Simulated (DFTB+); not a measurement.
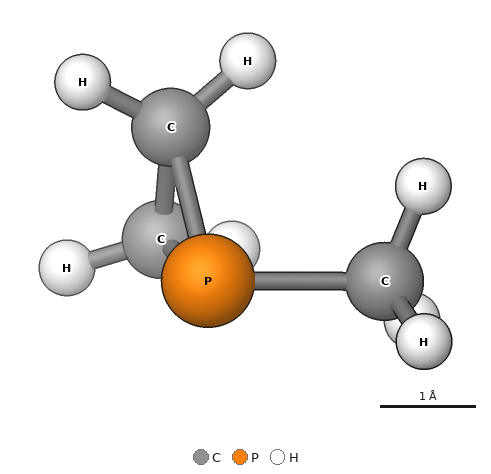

**Figure 1.** The structure (ball-and-stick view, seen at a tilt). Bond lengths as drawn: C–C 1.50 Å, C–H 1.08 to 1.09 Å and C–P 1.84 to 1.87 Å.

Excited-state calculation of C$_{3}$H$_{7}$P

C$_{3}$H$_{7}$P, computed with DFTB2, R-SCC (DFTB+ 25.1).

The geometry comes from this level: GFN2-xTB.

## Input (dftb_in.hsd)
```
Geometry = {
  TypeNames = {
    "C" "P" "H"
  }
  TypesAndCoordinates [Angstrom] = {
    1 -0.959010 1.280880 -0.328080
    2 0.626980 0.822160 0.544110
    1 0.296600 -0.961780 0.880670
    1 1.064960 -0.710050 -0.385560
    3 -0.893780 1.068830 -1.393010
    3 -1.115900 2.350270 -0.198820
    3 -1.808150 0.753520 0.101140
    3 -0.723040 -1.313010 0.794830
    3 0.837460 -1.408040 1.704380
    3 2.109360 -0.992180 -0.392110
    3 0.564530 -0.890620 -1.327560
  }
}

Hamiltonian = DFTB {
  SCC = Yes
  SlaterKosterFiles = Type2FileNames {
    Prefix = "slakos/"
    Separator = ""
    Suffix = ".spl"
    LowerCaseTypeName = Yes
  }
  MaxAngularMomentum = {
    C = "p"
    P = "d"
    H = "s"
  }
  Charge = 0
  SCCTolerance = 1e-08
}

ExcitedState = {
  Casida = {
    NrOfExcitations = 6
    Symmetry = Singlet
    Diagonaliser = Arpack {}
  }
}

Options = {
  WriteResultsTag = Yes
}

ParserOptions = {
  ParserVersion = 14
}
```

Command:
```bash
dftb+ > run.log
```

## What the program printed
```
|  DFTB+ development version (commit: a23bfb2)

Reading input file 'dftb_in.hsd'
Parser version: 14

--------------------------------------------------------------------------------
Reading SK-files:
./slakos/cc.spl
./slakos/cp.spl
./slakos/ch.spl
./slakos/pp.spl
./slakos/ph.spl
./slakos/hh.spl
Done.

Processed input in HSD format written to 'dftb_pin.hsd'

Starting initialization...
--------------------------------------------------------------------------------
OpenMP threads:              1
Chosen random seed:          1221655459
Current stacksize:           unlimited
Mode:                        Static calculation
Self consistent charges:     Yes
SCC-tolerance:                 0.100000E-07
Max. scc iterations:                    100
Shell resolved Hubbard:      No
Spin polarisation:           No
Nr. of up electrons:            12.000000
Nr. of down electrons:          12.000000
Periodic boundaries:         No
Electronic solver:           Relatively robust
Casida solver:               Arpack
Mixer:                       Broyden mixer
Mixing parameter:                  0.200000
Nr. of chrg. vec. in memory:            100
Max. SCC-cycles:                        100
Electronic temperature:              0.100000E-07 H      0.272114E-06 eV
Initial charges:             Set automatically (system chrg:   0.000E+00)
Included shells:             C:  s, p
                             P:  s, p, d
                             H:  s
Extra options:
                             Mulliken analysis

--------------------------------------------------------------------------------

***  Geometry step: 0

 iSCC Total electronic   Diff electronic      SCC error
    1   -0.96888365E+01    0.00000000E+00    0.32973544E+00
    2   -0.96903198E+01   -0.96888365E+01    0.23876510E+00
    3   -0.96917871E+01   -0.14833142E-02    0.99454040E-02
    4   -0.96917923E+01   -0.14672142E-02    0.24137432E-02
    5   -0.96917925E+01   -0.52337254E-05    0.38817614E-03
    6   -0.96917925E+01   -0.16519767E-06    0.92433958E-04
    7   -0.96917925E+01   -0.27636391E-07    0.95437145E-05
    8   -0.96917925E+01   -0.28424818E-08    0.70026406E-05
    9   -0.96917925E+01   -0.14253487E-10    0.41284879E-06
   10   -0.96917925E+01   -0.78852480E-11    0.73483042E-08

Total Energy:                       -9.5556554894 H         -260.0226 eV
Extrapolated to 0K:                 -9.5556554894 H         -260.0226 eV
Total Mermin free energy:           -9.5556554894 H         -260.0226 eV
Force related energy:               -9.5556554894 H         -260.0226 eV

--------------------------------------------------------------------------------
--------------------------------------------------------------------------------
SCC                                    +       0.01 ( 57.9%)       0.02 ( 76.2%)
--------------------------------------------------------------------------------
Missing                                +       0.01 ( 42.1%)       0.00 ( 23.8%)
Total                                  =       0.01 (100.0%)       0.02 (100.0%)
--------------------------------------------------------------------------------
```

## File detailed.out
```
Fermi distribution function

Calculation with static geometry

********************************************************************************
 iSCC Total electronic   Diff electronic      SCC error
   10   -0.96917925E+01   -0.78852480E-11    0.73483042E-08
********************************************************************************

 Total charge:    -0.00000000

 Atomic gross charges (e)
 Atom           Charge
    1      -0.23664217
    2       0.02653376
    3      -0.15414591
    4      -0.15413774
    5       0.07561829
    6       0.06835959
    7       0.07567206
    8       0.07735566
    9       0.07201987
   10       0.07201027
   11       0.07735632

Nr. of electrons (up):     24.00000000
Atom populations (up)
 Atom       Population
    1       4.23664217
    2       4.97346624
    3       4.15414591
    4       4.15413774
    5       0.92438171
    6       0.93164041
    7       0.92432794
    8       0.92264434
    9       0.92798013
   10       0.92798973
   11       0.92264368

l-shell populations (up)
 Atom Sh.   l       Population
    1   1   0       1.29445451
    1   2   1       2.94218766
    2   1   0       1.69293739
    2   2   1       3.14732147
    2   3   2       0.13320738
    3   1   0       1.25971937
    3   2   1       2.89442655
    4   1   0       1.25967529
    4   2   1       2.89446245
    5   1   0       0.92438171
    6   1   0       0.93164041
    7   1   0       0.92432794
    8   1   0       0.92264434
    9   1   0       0.92798013
   10   1   0       0.92798973
   11   1   0       0.92264368

Orbital populations (up)
 Atom Sh.   l   m       Population  Label
    1   1   0   0       1.29445451  s
    1   2   1  -1       0.98528840  p_y
    1   2   1   0       0.97452372  p_z
    1   2   1   1       0.98237554  p_x
    2   1   0   0       1.69293739  s
    2   2   1  -1       0.91556984  p_y
    2   2   1   0       1.15320098  p_z
    2   2   1   1       1.07855065  p_x
    2   3   2  -2       0.04436419  d_xy
    2   3   2  -1       0.03905361  d_yz
    2   3   2   0       0.02585787  d_z2
    2   3   2   1       0.02365362  d_xz
    2   3   2   2       0.00027808  d_x2-y2
    3   1   0   0       1.25971937  s
    3   2   1  -1       0.97226912  p_y
    3   2   1   0       0.96853164  p_z
    3   2   1   1       0.95362579  p_x
    4   1   0   0       1.25967529  s
    4   2   1  -1       1.03779033  p_y
    4   2   1   0       0.91002609  p_z
    4   2   1   1       0.94664602  p_x
    5   1   0   0       0.92438171  s
    6   1   0   0       0.93164041  s
    7   1   0   0       0.92432794  s
    8   1   0   0       0.92264434  s
    9   1   0   0       0.92798013  s
   10   1   0   0       0.92798973  s
   11   1   0   0       0.92264368  s

Fermi level:                        -0.1501149221 H           -4.0848 eV
Band energy:                        -9.2495533069 H         -251.6932 eV
TS:                                  0.0000000000 H            0.0000 eV
Band free energy (E-TS):            -9.2495533069 H         -251.6932 eV
Extrapolated E(0K):                 -9.2495533069 H         -251.6932 eV
Input / Output electrons (q):     24.0000000000     24.0000000000

Energy H0:                          -9.6961661598 H         -263.8461 eV
Energy SCC:                          0.0043736743 H            0.1190 eV
Total Electronic energy:            -9.6917924855 H         -263.7271 eV
Repulsive energy:                    0.1361369961 H            3.7045 eV
Total energy:                       -9.5556554894 H         -260.0226 eV
Extrapolated to 0:                  -9.5556554894 H         -260.0226 eV
Total Mermin free energy:           -9.5556554894 H         -260.0226 eV
Force related energy:               -9.5556554894 H         -260.0226 eV

Non-constrained calculation

SCC converged

Dipole moment:   -0.08889044   -0.12926885   -0.07978343 au
Dipole moment:   -0.22593697   -0.32856866   -0.20278926 Debye
```

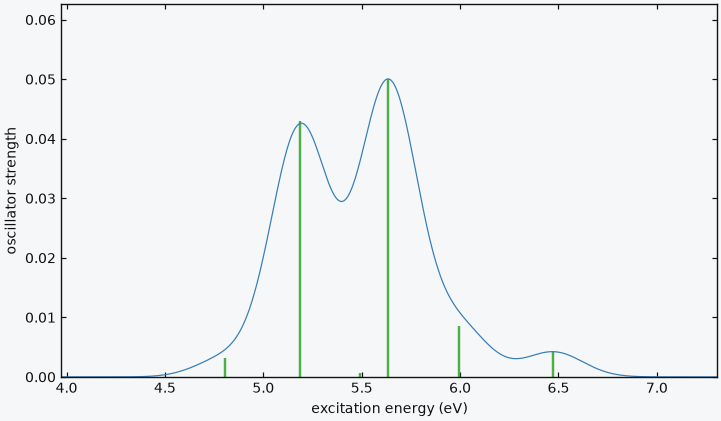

**Figure 2.** Computed excitations as sticks (degenerate states added up, dark ones marked on the axis), with a Gaussian envelope of 0.35 eV full width at half maximum, scaled to the tallest. Of the 6 states the lowest lies at 4.81 eV (f = 0.003); the strongest line is at 5.64 eV, or 220 nm (f = 0.050).

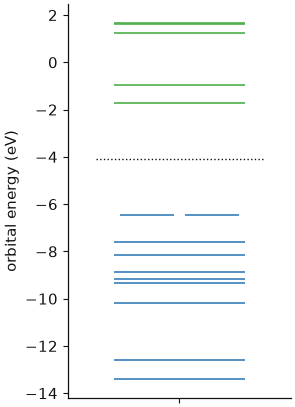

**Figure 3.** Orbital energies near the frontier; the dotted line parts filled from empty levels, and levels within 0.02 eV of each other stand side by side. Highest filled −6.45 eV, lowest empty −1.72 eV, 4.73 eV apart.

## Summary

| quantity | value |
| --- | --- |
| outcome | converged |
| Mermin free energy | −9.555655 hartree |
| basis functions | 28 |
| HOMO | −6.45 eV |
| LUMO | −1.72 eV |
| dipole moment | 0.45 D |
| lowest excitation | 4.81 eV |
| hardware | 1 thread of AMD EPYC (Zen 3), 32 GiB of memory available, shared host |
| peak memory | 0.071 GiB |

## Notes

Settings chosen away from the usual ones: roots.

Run time: the DFTB+ run behind this (11 atoms in its input) needed 0.1 s (wall time) on one thread of AMD EPYC 7R43 (Zen 3). The machine was shared with other jobs, which can slow a run.
